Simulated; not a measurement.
# Into the barrier: TaN/AlN/Mo

The density of states of TaN/AlN/Mo, layer by layer along the current (PBE). Dotted lines bound the barrier, the dashed one is the Fermi level; the scale's end colour stands for higher values too. The parts are TaN rock salt (001), AlN zinc blende (001) and Mo bcc (001). To fit on one net, parts of the stack are strained in the plane by up to 1.2 %. Spin–orbit coupling is left out. The barrier's end planes leave it with Al₄N₅ in the cell rather than whole units of AlN. The stack stands between vacuum, so its outermost layers are free surfaces.

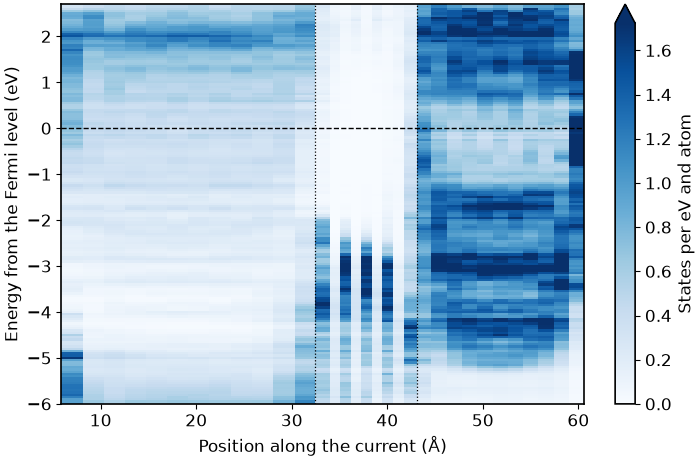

Within 0.15 eV of the Fermi level the layers inside the left electrode have about 0.41 states per eV and atom and those inside the right one about 0.60; the barrier's first layer has 0.070 (N), its last one 0.37 (N), and those between them 0.0016 to 0.033 (Al) and 0.0029 to 0.017 (N). States of a metal reach a little way into an insulator beside it; here few of them are left in the middle. Only some of the empty bands were computed, so the map stops below the last of them and may lack states near its top.

The run (SCF, transmission and DOS, PBE, Ta12Al4Mo11N17, 44 atoms, k-mesh 10×10×1, cutoff 420 eV) took 17 min on 4 threads of Arm Neoverse V1, shared host.
